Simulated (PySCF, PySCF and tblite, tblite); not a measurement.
# C₆H₁₃NO: a path driven as rotation about a bond, and NMR exchange

Aim: the barrier and rate of rotation about a bond in C₆H₁₃NO (`CC(=O)N(C)C(C)C`), and what it does to NMR lines.

Programs: PySCF 2.14.0 with density-fitted response routines of our own, and tblite 0.8.0. All values are computed, except where a source is named. Atoms count from 0 throughout.

## (1) The starting structure

21 atoms, charge 0, multiplicity 1; geometry from: force field or distance geometry start.

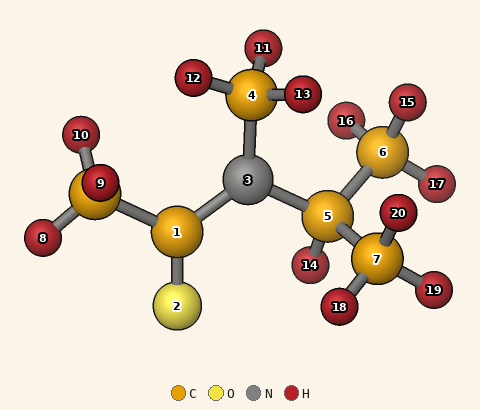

The starting geometry (carbon amber, oxygen yellow, nitrogen grey, hydrogen red), atoms numbered.

## (2) GFN2-xTB relaxation, start minimum

What the job is given:

```
{"job": {"xc": "GFN2-xTB", "basis": "xTB", "kind": "relax"}, "charge": 0, "multiplicity": 1}
C      2.785800     0.456400    -0.210400
C      1.521700    -0.295800    -0.583600
O      1.579400    -1.162500    -1.453100
N      0.359200     0.012400     0.116500
C      0.233200     1.144300     1.034900
C     -0.867200    -0.749700    -0.224000
C     -1.789800    -0.982300     0.968200
C     -1.609500    -0.063600    -1.362700
H      3.641100    -0.003600    -0.707400
H      2.694300     1.494600    -0.542800
H      2.951900     0.410400     0.866400
H      0.005600     0.775000     2.034000
H      1.135500     1.751100     1.089400
H     -0.574200     1.789700     0.678000
H     -0.556900    -1.730500    -0.577600
H     -2.225300    -0.049900     1.357700
H     -1.247900    -1.458200     1.799600
H     -2.621000    -1.648600     0.689700
H     -0.969600     0.061800    -2.235700
H     -2.476000    -0.664400    -1.665700
H     -1.979300     0.930500    -1.071700
```

On the command line:

```console
$ OMP_NUM_THREADS=1 python ens_run.py task.json out
```

The driver reads the study from task.json and runs its stages one after another.

Log:

```text
step      E/eV     max force
  0    -720.60999    1.206
  1    -720.65772    0.822
  2    -720.67588    0.481
  3    -720.69209    0.345
  4    -720.70866    0.304
  5    -720.71456    0.211
  6    -720.72007    0.155
  7    -720.72289    0.104
  8    -720.72447    0.078
  9    -720.72547    0.074
 10    -720.72642    0.080
 11    -720.72730    0.065
 12    -720.72808    0.065
 13    -720.72872    0.062
 14    -720.72930    0.057
 15    -720.72985    0.052
 16    -720.73032    0.056
 17    -720.73072    0.039
 18    -720.73111    0.046
 19    -720.73155    0.051
 20    -720.73210    0.063
 21    -720.73274    0.071
 22    -720.73344    0.056
 23    -720.73419    0.058
 24    -720.73497    0.086
 25    -720.73577    0.089
 26    -720.73657    0.069
 27    -720.73732    0.055
 28    -720.73793    0.051
 29    -720.73840    0.048
 30    -720.73879    0.045
 31    -720.73918    0.044
 32    -720.73964    0.051
 33    -720.74022    0.061
 34    -720.74092    0.086
 35    -720.74171    0.095
 36    -720.74258    0.090
 37    -720.74358    0.078
 38    -720.74479    0.076
 39    -720.74616    0.071
 40    -720.74746    0.075
 41    -720.74835    0.071
 42    -720.74852    0.126
 43    -720.74950    0.053
 44    -720.75000    0.047
 45    -720.75073    0.051
 46    -720.75124    0.058
 47    -720.75206    0.065
 48    -720.75316    0.077
 49    -720.75409    0.114
 50    -720.75585    0.093
 51    -720.75741    0.086
 52    -720.76097    0.107
 53    -720.76209    0.113
 54    -720.76460    0.121
 55    -720.76681    0.130
 56    -720.76904    0.115
 57    -720.77159    0.110
 58    -720.77363    0.088
 59    -720.77575    0.080
 60    -720.77668    0.075
 61    -720.77782    0.046
 62    -720.77839    0.041
 63    -720.77896    0.044
 64    -720.77929    0.043
 65    -720.77960    0.036
 66    -720.77986    0.033
 67    -720.78011    0.030
 68    -720.78027    0.025
 69    -720.78039    0.029
 70    -720.78052    0.028
 71    -720.78067    0.027
 72    -720.78082    0.032
 73    -720.78094    0.027
 74    -720.78103    0.024
 75    -720.78114    0.027
 76    -720.78132    0.034
 77    -720.78150    0.028
 78    -720.78162    0.026
 79    -720.78169    0.019
 80    -720.78177    0.021
 81    -720.78187    0.018
 82    -720.78196    0.020
 83    -720.78203    0.018
 84    -720.78210    0.022
 85    -720.78221    0.030
 86    -720.78236    0.037
 87    -720.78255    0.036
 88    -720.78272    0.031
 89    -720.78288    0.028
 90    -720.78308    0.031
 91    -720.78332    0.038
 92    -720.78353    0.029
 93    -720.78365    0.020
 94    -720.78372    0.020
 95    -720.78377    0.017
 96    -720.78382    0.017
 97    -720.78388    0.020
 98    -720.78395    0.023
 99    -720.78404    0.019
100    -720.78413    0.017
101    -720.78419    0.023
102    -720.78425    0.024
103    -720.78432    0.022
104    -720.78440    0.019
105    -720.78447    0.016
106    -720.78452    0.015
107    -720.78456    0.015
108    -720.78459    0.011
109    -720.78460    0.007
110    -720.78461    0.005
111    -720.78461    0.004
112    -720.78461    0.003
```

Relaxing gained 0.175 eV and moved the atoms by 0.45 Å on average (rms).

## (3) Relaxed scan, rotation

What the job is given:

```
{"job": {"xc": "GFN2-xTB", "basis": "xTB", "coordinate": [["t", [0, 1, 3, 4], 0.25], ["t", [0, 1, 3, 5], 0.25], ["t", [2, 1, 3, 4], 0.25], ["t", [2, 1, 3, 5], 0.25]], "kind": "drive"}, "charge": 0, "multiplicity": 1}
C      2.756896     0.318102     0.035050
C      1.534560    -0.477970    -0.367219
O      1.625297    -1.523317    -0.983862
N      0.337775     0.044755     0.001248
C      0.228321     1.281567     0.735773
C     -0.878502    -0.678024    -0.351474
C     -1.636559    -1.134895     0.893904
C     -1.764858     0.143501    -1.286077
H      3.637345    -0.211930    -0.316989
H      2.735453     1.309872    -0.410754
H      2.811047     0.421892     1.116277
H      0.727475     1.214773     1.705913
H      0.663372     2.115070     0.178728
H     -0.820367     1.503175     0.910224
H     -0.525568    -1.563278    -0.891366
H     -2.050730    -0.292216     1.443507
H     -0.972815    -1.689497     1.552591
H     -2.456056    -1.786189     0.602477
H     -1.192932     0.472835    -2.150058
H     -2.592526    -0.468870    -1.633423
H     -2.175548     1.017589    -0.784941
```

Log:

```text
point  coordinate     E/eV
  0     14.200     -720.73924
  1     28.500     -720.60803
  2     42.900     -720.39972
  3     58.300     -720.21373
  4     74.100     -720.05163
  5     90.300     -720.02322
  6    106.000     -720.09582
  7    121.500     -720.23858
  8    136.500     -720.40764
  9    151.300     -720.58597
 10    165.700     -720.69401
 11    180.000     -720.72911
```

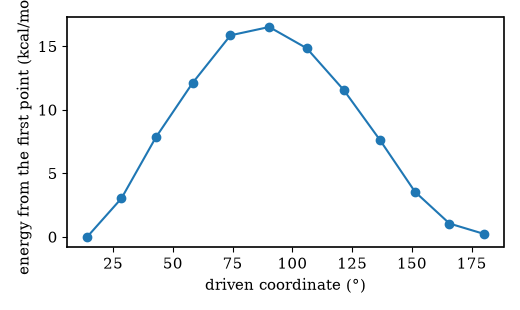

Energy along the scan.

## (4) Nudged elastic band, leg 1

The job, as its differences from that of step 3:

```diff
@@ -1,2 +1,2 @@
-{"job": {"xc": "GFN2-xTB", "basis": "xTB", "coordinate": [["t", [0, 1, 3, 4], 0.25], ["t", [0, 1, 3, 5], 0.25], ["t", [2, 1, 3, 4], 0.25], ["t", [2, 1, 3, 5], 0.25]], "kind": "drive"}, "charge": 0, "multiplicity": 1}
+{"job": {"xc": "GFN2-xTB", "basis": "xTB", "kind": "neb"}, "charge": 0, "multiplicity": 1}
 C      2.756896     0.318102     0.035050
```

Log:

```text
image   E - E0 / eV
  0       0.0000
  1       0.1452
  2       0.5020
  3       0.7652
  4       0.5221
  5       0.1870
  6       0.0518
```

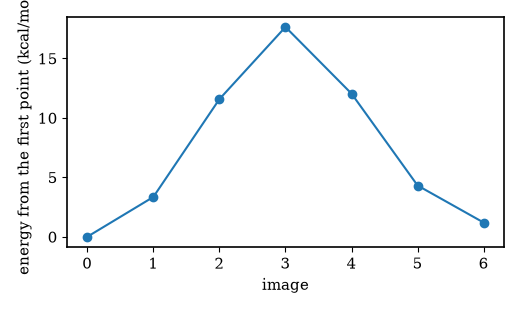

Energy along the band.

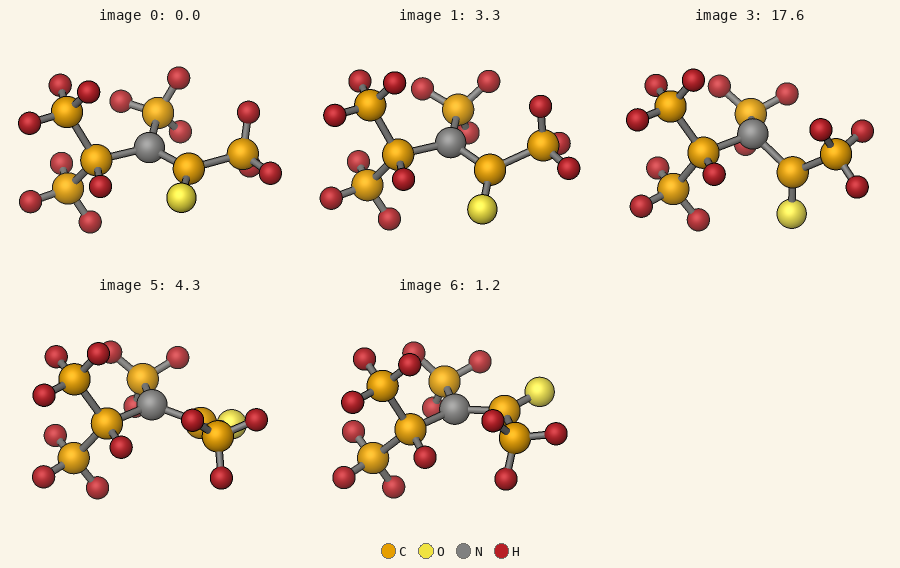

Images along the band, with energies in kcal/mol.

## (5) Saddle search, leg 1

What the job is given:

```
{"job": {"xc": "GFN2-xTB", "basis": "xTB", "kind": "saddle"}, "charge": 0, "multiplicity": 1}
C      2.724154    -0.328761     0.112507
C      1.492055     0.183413    -0.578068
O      1.453622     0.513022    -1.732102
N      0.363446     0.242773     0.308918
C     -0.033544     1.620593     0.551527
C     -0.706634    -0.661223    -0.137007
C     -1.560142    -1.061184     1.065862
C     -1.572218    -0.118130    -1.276176
H      3.427062    -0.736162    -0.608898
H      3.195023     0.510968     0.621813
H      2.453565    -1.068310     0.859569
H      0.782769     2.119061     1.075667
H     -0.251087     2.178323    -0.367300
H     -0.909778     1.628720     1.194421
H     -0.187960    -1.559940    -0.496291
H     -2.163389    -0.226291     1.412196
H     -0.923132    -1.392270     1.881377
H     -2.227702    -1.872235     0.787012
H     -0.942027     0.238557    -2.087422
H     -2.212679    -0.909449    -1.657590
H     -2.201405     0.698527    -0.930015
```

Log:

```text
step      E/eV     max force
  0    -720.01937   0.0202
  1    -720.02289   0.1641
  2    -720.02122   0.0510
  3    -720.02001   0.0162
  4    -720.02103   0.0190
  5    -720.02190   0.0230
  6    -720.02276   0.0173
  7    -720.02390   0.0298
  8    -720.02497   0.0387
  9    -720.02590   0.0491
 10    -720.02683   0.0490
 11    -720.02776   0.0269
 12    -720.02878   0.0560
 13    -720.02823   0.0176
 14    -720.02879   0.0207
 15    -720.02927   0.0225
 16    -720.02972   0.0180
 17    -720.03026   0.0337
 18    -720.03075   0.0447
 19    -720.03113   0.0424
 20    -720.03139   0.0350
 21    -720.03156   0.0122
 22    -720.03158   0.0071
 23    -720.03158   0.0014
lowest wavenumbers (cm-1): -113.4 75.4 106.8 173.8 182.3 185.1
```

Point group C1; 1 imaginary mode, 113i cm⁻¹, carried by O2, C0, C4. Steps downhill from it reached both ends.

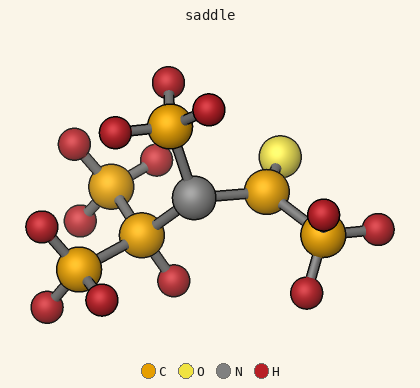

The saddle point.

## (6) Saddle search, other pyramid

What the job is given:

```
{"job": {"xc": "GFN2-xTB", "basis": "xTB", "kind": "saddle"}, "charge": 0, "multiplicity": 1}
C      2.721024    -0.333232     0.099382
C      1.494345     0.184789    -0.593661
O      1.450637     0.505344    -1.749517
N      0.370732     0.246209     0.299665
C     -0.035474    -1.091550     0.700470
C      0.600296     1.198762     1.394487
C     -0.747716     1.675178     1.934949
C      1.497670     0.683309     2.521811
H      3.567515    -0.362128    -0.580683
H      2.941426     0.306047     0.950991
H      2.511643    -1.328992     0.483646
H     -0.341040    -1.634342    -0.194793
H      0.762882    -1.658292     1.194456
H     -0.891427    -1.016971     1.366175
H      1.097872     2.056980     0.923594
H     -1.236084     0.893495     2.510642
H     -1.398087     1.961341     1.112960
H     -0.599267     2.534120     2.584036
H      2.425545     0.290784     2.112618
H      1.734993     1.498944     3.200306
H      0.999178    -0.100896     3.086669
```

Log:

```text
step      E/eV     max force
  0    -719.11905   1.6838
  1    -719.38644   1.1349
  2    -719.55837   0.8102
  3    -719.69435   0.5883
  4    -719.77884   0.4013
  5    -719.82824   0.4955
  6    -719.85279   0.2833
  7    -719.86375   0.3292
  8    -719.87025   0.1572
  9    -719.87036   0.2748
 10    -719.87154   0.1035
 11    -719.87236   0.0510
 12    -719.87281   0.0745
 13    -719.87295   0.0222
 14    -719.87306   0.0512
 15    -719.87323   0.0055
 16    -719.87329   0.0077
 17    -719.87329   0.0000
lowest wavenumbers (cm-1): -126.8 65.3 131.3 167.8 180.9 203.2
```

Point group C1; 1 imaginary mode, 127i cm⁻¹, carried by O2, C0, C4. It was not shown to link both ends.

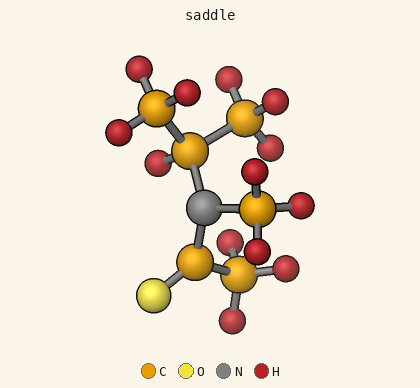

The saddle point.

## (7) Shieldings, start: PBE0/pcSseg-1 in chloroform

What the job is given:

```
{"job": {"kind": "nmr", "xc": "PBE0", "basis": "pcSseg-1", "solvent": "chloroform", "pop": false}, "charge": 0, "multiplicity": 1}
C      2.756896     0.318102     0.035050
C      1.534560    -0.477970    -0.367219
O      1.625297    -1.523317    -0.983862
N      0.337775     0.044755     0.001248
C      0.228321     1.281567     0.735773
C     -0.878502    -0.678024    -0.351474
C     -1.636559    -1.134895     0.893904
C     -1.764858     0.143501    -1.286077
H      3.637345    -0.211930    -0.316989
H      2.735453     1.309872    -0.410754
H      2.811047     0.421892     1.116277
H      0.727475     1.214773     1.705913
H      0.663372     2.115070     0.178728
H     -0.820367     1.503175     0.910224
H     -0.525568    -1.563278    -0.891366
H     -2.050730    -0.292216     1.443507
H     -0.972815    -1.689497     1.552591
H     -2.456056    -1.786189     0.602477
H     -1.192932     0.472835    -2.150058
H     -2.592526    -0.468870    -1.633423
H     -2.175548     1.017589    -0.784941
```

Log:

```text
coarse grid: 16728 points
cycle   1  E = -365.7857100117  dE =  9.827e-01  |g| = 8.620e-01  |ddm| = 3.858e+00
cycle   2  E = -365.4350642927  dE =  3.506e-01  |g| = 1.603e+00  |ddm| = 2.106e+00
cycle   3  E = -365.9241565285  dE = -4.891e-01  |g| = 2.133e-01  |ddm| = 1.581e+00
cycle   4  E = -365.9338654408  dE = -9.709e-03  |g| = 6.248e-02  |ddm| = 2.036e-01
cycle   5  E = -365.9345914589  dE = -7.260e-04  |g| = 2.387e-02  |ddm| = 5.344e-02
cycle   6  E = -365.9347105939  dE = -1.191e-04  |g| = 4.510e-03  |ddm| = 1.793e-02
cycle   7  E = -365.9347144431  dE = -3.849e-06  |g| = 1.118e-03  |ddm| = 3.297e-03
final grid: 159288 points
cycle   8  E = -365.9932033857  dE = -6.034e-05  |g| = 1.352e-02  |ddm| = 4.332e-02
cycle   9  E = -365.9931407538  dE =  6.263e-05  |g| = 2.249e-02  |ddm| = 2.684e-02
cycle  10  E = -365.9932413029  dE = -1.005e-04  |g| = 3.402e-03  |ddm| = 1.827e-02
cycle  11  E = -365.9932435907  dE = -2.288e-06  |g| = 2.786e-04  |ddm| = 2.366e-03
cycle  12  E = -365.9932436029  dE = -1.218e-08  |g| = 1.458e-04  |ddm| = 3.521e-04
cycle  13  E = -365.9932436071  dE = -4.159e-09  |g| = 3.950e-05  |ddm| = 1.412e-04
cycle  14  E = -365.9932436073  dE = -2.912e-10  |g| = 1.116e-05  |ddm| = 3.498e-05
converged SCF energy = -365.9932436073

GIAO shielding tensors (ppm)
atom      isotropic    diamagn.    paramagn.     s11        s22        s33       span
  0 C      162.640     251.324     -88.684    143.615    155.726    188.578     44.963
  1 C       13.150     247.884    -234.734    -65.670     13.464     91.654    157.324
  2 O      -53.777     405.200    -458.978   -335.124   -140.836    314.628    649.752
  3 N      122.820     337.052    -214.232    -10.897    157.954    221.402    232.299
  4 C      157.204     248.740     -91.536    141.786    149.059    180.767     38.980
  5 C      142.372     244.689    -102.318    111.377    151.003    164.736     53.359
  6 C      165.868     248.733     -82.865    146.295    161.437    189.871     43.576
  7 C      165.948     248.673     -82.726    146.408    161.530    189.905     43.497
  8 H       29.781      27.859       1.922     25.442     28.214     35.686     10.244
  9 H       29.503      30.038      -0.535     25.231     29.264     34.013      8.782
 10 H       29.508      30.062      -0.554     25.228     29.305     33.991      8.762
 11 H       28.877      32.090      -3.213     25.093     26.419     35.118     10.026
 12 H       28.873      32.091      -3.218     25.040     26.500     35.079     10.039
 13 H       28.762      32.689      -3.927     23.860     29.524     32.903      9.043
 14 H       26.527      34.132      -7.604     22.018     26.444     31.119      9.101
 15 H       30.567      31.665      -1.098     26.932     29.912     34.857      7.924
 16 H       30.838      31.642      -0.804     26.435     28.604     37.476     11.042
 17 H       30.661      30.136       0.525     26.319     27.875     37.788     11.470
 18 H       30.839      31.599      -0.761     26.432     28.575     37.509     11.078
 19 H       30.666      30.116       0.550     26.315     27.897     37.785     11.470
 20 H       30.556      31.651      -1.094     26.902     29.934     34.833      7.931
```

Wall time 26 s (1 thread of Arm Neoverse V2, shared host); peak memory 1.1 GiB.

Key values: HOMO -6.79 eV, LUMO 1.04 eV; dipole 4.82 D.

## (8) Shieldings, saddle of leg 1: PBE0/pcSseg-1 in chloroform

What the job is given:

```
{"job": {"kind": "nmr", "xc": "PBE0", "basis": "pcSseg-1", "solvent": "chloroform", "pop": false}, "charge": 0, "multiplicity": 1}
C      2.721024    -0.333232     0.099382
C      1.494345     0.184789    -0.593661
O      1.450637     0.505344    -1.749517
N      0.370732     0.246209     0.299665
C     -0.020255     1.627544     0.532665
C     -0.706420    -0.660014    -0.121286
C     -1.564707    -1.015828     1.092364
C     -1.567986    -0.146518    -1.277079
H      3.567515    -0.362128    -0.580683
H      2.941426     0.306047     0.950991
H      2.511643    -1.328992     0.483646
H      0.818470     2.141192     1.004041
H     -0.284580     2.165095    -0.385901
H     -0.863655     1.645856     1.218026
H     -0.194820    -1.573396    -0.452735
H     -2.181286    -0.173746     1.395156
H     -0.929618    -1.301156     1.926503
H     -2.220233    -1.847052     0.846427
H     -0.936729     0.160781    -2.107470
H     -2.229381    -0.938972    -1.618416
H     -2.176119     0.698178    -0.962119
```

Log:

```text
coarse grid: 16728 points
cycle   1  E = -365.7601029131  dE =  9.159e-01  |g| = 8.345e-01  |ddm| = 3.872e+00
cycle   2  E = -365.4839341774  dE =  2.762e-01  |g| = 1.486e+00  |ddm| = 1.629e+00
cycle   3  E = -365.8935773814  dE = -4.096e-01  |g| = 1.940e-01  |ddm| = 1.178e+00
cycle   4  E = -365.9017346308  dE = -8.157e-03  |g| = 4.979e-02  |ddm| = 1.905e-01
cycle   5  E = -365.9022181894  dE = -4.836e-04  |g| = 1.475e-02  |ddm| = 4.642e-02
cycle   6  E = -365.9022595581  dE = -4.137e-05  |g| = 4.263e-03  |ddm| = 1.308e-02
cycle   7  E = -365.9022631104  dE = -3.552e-06  |g| = 1.006e-03  |ddm| = 3.817e-03
final grid: 159288 points
cycle   8  E = -365.9610270290  dE = -4.984e-05  |g| = 1.343e-02  |ddm| = 3.869e-02
cycle   9  E = -365.9609665699  dE =  6.046e-05  |g| = 2.240e-02  |ddm| = 2.542e-02
cycle  10  E = -365.9610643263  dE = -9.776e-05  |g| = 3.116e-03  |ddm| = 1.625e-02
cycle  11  E = -365.9610662474  dE = -1.921e-06  |g| = 2.354e-04  |ddm| = 2.090e-03
cycle  12  E = -365.9610662568  dE = -9.411e-09  |g| = 1.234e-04  |ddm| = 3.444e-04
cycle  13  E = -365.9610662600  dE = -3.267e-09  |g| = 2.608e-05  |ddm| = 1.254e-04
cycle  14  E = -365.9610662602  dE = -1.326e-10  |g| = 7.472e-06  |ddm| = 2.572e-05
converged SCF energy = -365.9610662602

GIAO shielding tensors (ppm)
atom      isotropic    diamagn.    paramagn.     s11        s22        s33       span
  0 C      155.499     250.099     -94.600    130.711    143.208    192.580     61.869
  1 C      -21.942     250.619    -272.562   -117.633    -27.888     79.693    197.326
  2 O     -245.280     403.580    -648.861   -666.819   -388.068    319.046    985.865
  3 N      175.887     331.259    -155.372    130.224    154.232    243.205    112.981
  4 C      156.898     248.786     -91.889    130.912    156.171    183.610     52.698
  5 C      135.556     246.129    -110.573    106.269    141.722    158.676     52.407
  6 C      163.366     248.084     -84.718    136.770    161.446    191.883     55.113
  7 C      169.064     250.638     -81.574    152.480    165.633    189.077     36.597
  8 H       29.854      28.116       1.738     25.789     27.619     36.153     10.364
  9 H       29.027      29.699      -0.672     25.497     28.929     32.655      7.157
 10 H       29.073      30.424      -1.352     25.445     29.349     32.424      6.980
 11 H       29.365      31.200      -1.835     24.441     27.907     35.746     11.305
 12 H       29.318      32.195      -2.878     24.769     27.889     35.295     10.525
 13 H       29.288      32.540      -3.252     24.707     28.467     34.690      9.983
 14 H       28.863      34.360      -5.497     25.408     28.696     32.485      7.078
 15 H       30.391      31.670      -1.279     26.929     29.538     34.705      7.776
 16 H       30.689      31.423      -0.734     26.351     28.411     37.305     10.954
 17 H       30.559      30.101       0.458     26.376     28.105     37.196     10.821
 18 H       29.787      32.628      -2.841     24.020     29.139     36.202     12.182
 19 H       30.891      30.793       0.098     26.550     28.500     37.625     11.075
 20 H       30.604      32.241      -1.637     27.255     29.588     34.968      7.713
```

Run time: 33 s. Hardware: 1 thread of Arm Neoverse V2, shared host; peak memory 1.1 GiB.

This run: HOMO -6.44 eV, LUMO -0.40 eV; dipole 2.43 D.

Orbitals, density, ELF and potential are computed afterwards from the orbital file.

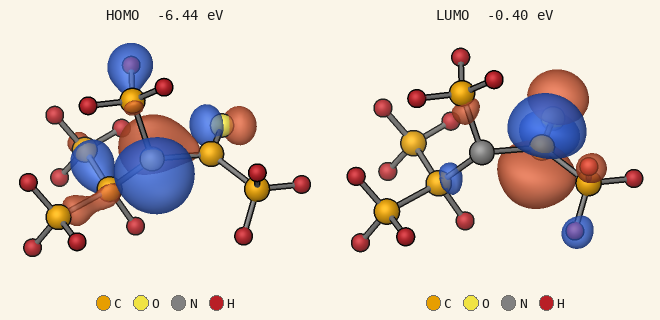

Frontier orbitals at PBE0/pcSseg-1; each surface holds 70 % of the orbital's density, blue and red mark the sign.

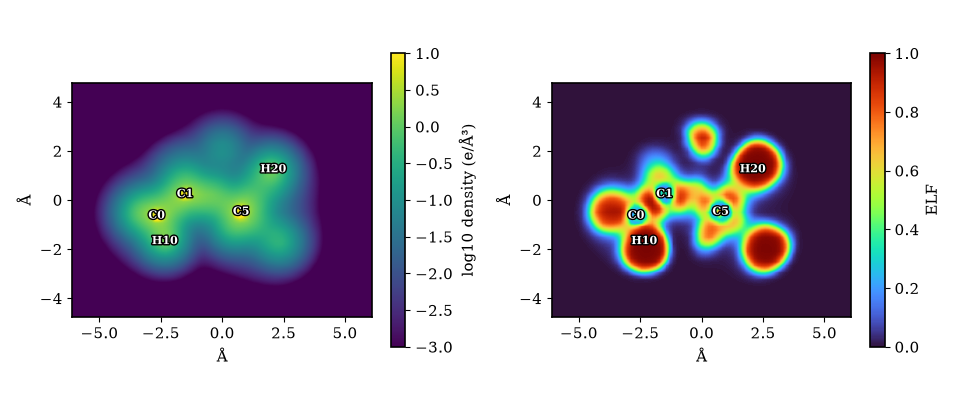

Density (left) and ELF (right) in a plane through or near 5 of the atoms.

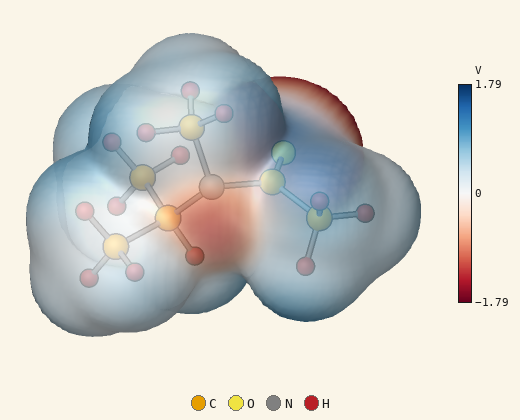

The potential that a unit positive charge feels on the 0.002 e/bohr³ surface, from -1.79 V near O2 to 0.95 V near H9.

(Part 1 of 2 ends here.)
